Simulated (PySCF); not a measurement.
## Atomic calculation, with input and output: Eu²⁺

Eu²⁺, configuration 1s2 2s2 2p6 3s2 3p6 3d10 4s2 4p6 4d10 4f7 5s2 5p6, multiplicity 8. Computed at this level: unrestricted PBEsol, ANO-RCC-VTZP, spin-free X2C-1e, Gaussian nucleus (PySCF).

**Input**
```python
from pyscf import gto, scf, dft, mp, cc
import basis_set_exchange as bse
mol = gto.M(atom="Eu 0 0 0", charge=2, spin=7, symmetry="D2h",
            basis=gto.basis.parse(bse.get_basis("ANO-RCC-VTZP", elements=["Eu"], fmt="nwchem")),
            nucmod="G")
mf = dft.UKS(mol, xc="PBEsol").sfx2c1e()
mf.irrep_nelec = {'Ag': (9, 9), 'B1g': (2, 2), 'B2g': (2, 2), 'B3g': (2, 2), 'Au': (1, 0), 'B1u': (6, 4), 'B2u': (6, 4), 'B3u': (6, 4)}
mf.kernel()
```

The script is an equivalent of what the driver set up; the driver started from orbitals of its own, so the log can be shorter than this script's would be, and it computed the properties (radii, ⟨L²⟩, response) afterwards. It held the occupations shell by shell, which the script's counts by irreducible representation don't always enforce.

**Log (extracts)**
```
damping factor = 0
level_shift factor = 0
DIIS = <class 'pyscf.scf.diis.CDIIS'>
diis_start_cycle = 1
diis_space = 10
diis_damp = 0
SCF conv_tol = 1e-09
SCF conv_tol_grad = None
number electrons alpha = 34  beta = 27
XC functionals = PBEsol
    J. P. Perdew, A. Ruzsinszky, G. I. Csonka, O. A. Vydrov, G. E. Scuseria, L. A. Constantin, X. Zhou, and K. Burke.,  Phys. Rev. Lett. 100, 136406 (2008)
    J. P. Perdew, A. Ruzsinszky, G. I. Csonka, O. A. Vydrov, G. E. Scuseria, L. A. Constantin, X. Zhou, and K. Burke.,  Phys. Rev. Lett. 100, 136406 (2008)
cycle= 1 E= -10838.3621206306  delta_E= -0.0115  |g|= 0.382  |ddm|= 0.289
cycle= 2 E= -10838.3173542681  delta_E= 0.0448  |g|= 0.694  |ddm|= 0.274
cycle= 3 E= -10838.3808329871  delta_E= -0.0635  |g|= 0.00204  |ddm|= 0.179
cycle= 4 E= -10838.380833167  delta_E= -1.8e-07  |g|= 0.00141  |ddm|= 0.000961
cycle= 5 E= -10838.3808335339  delta_E= -3.67e-07  |g|= 1.16e-05  |ddm|= 0.000525
cycle= 6 E= -10838.3808335339  delta_E= -4.73e-11  |g|= 7.38e-07  |ddm|= 8.2e-06
converged SCF energy = -10838.3808335339  <S^2> = 15.75417  2S+1 = 8.0010425
```

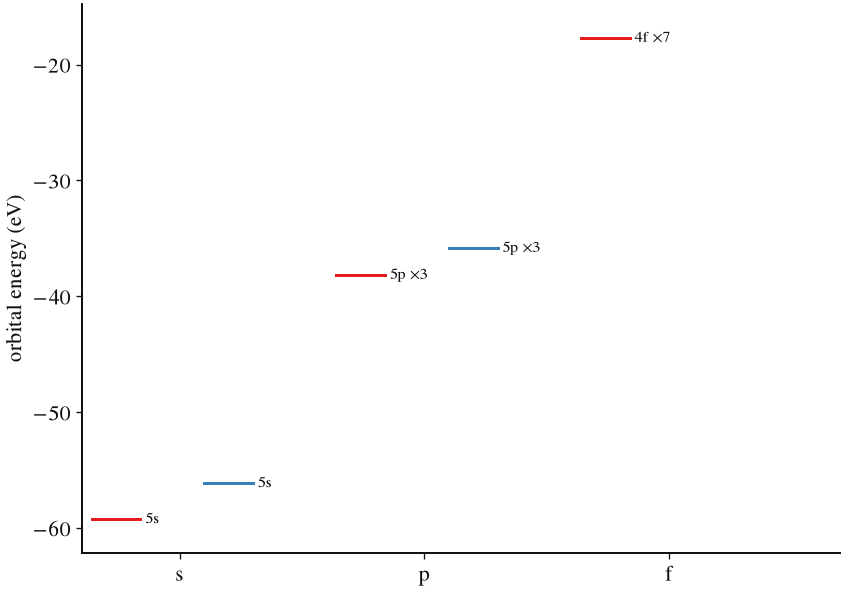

Figure 1. Orbital energies of the mean field, from the top down to −59.2 eV, by angular momentum, α spin at the left of each column and β at the right; ×n counts the orbitals under one label. The highest filled orbital is 4f α at −17.7 eV, the lowest empty one s α at −14.0 eV.

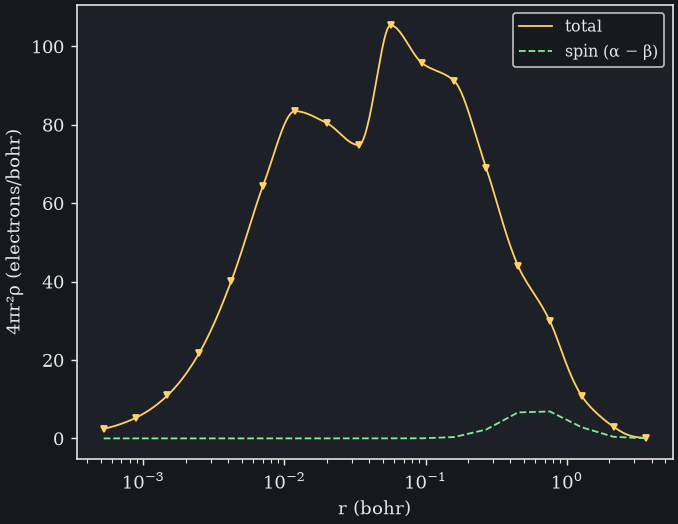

Figure 2. Spherically averaged radial density 4πr²ρ of the mean field and its spin part; markers are the stored points, which are sparse, and the line is a monotone interpolation between them. The largest stored value is 105 electrons/bohr at r = 0.057 bohr. Root-mean-square radii of the shells: 4s 0.602, 4p 0.639, 4d 0.707, 4f 1.09, 5s 1.47, 5p 1.73 bohr.

**Results in brief**

| quantity | value |
| --- | --- |
| outcome | converged |
| total energy | −10838.3808 hartree |
| ⟨S²⟩ | 15.754 |
| SCF iterations | 6 |
| hardware | 1 CPU thread, shared host |
| CPU time | 2.7 s (integrals apart) |

**Remarks**

Radii and densities are those of the two-component orbitals, without the picture-change correction, so the innermost s shells come out slightly too small (about 1 % for 1s near Z = 40, more for heavier atoms).
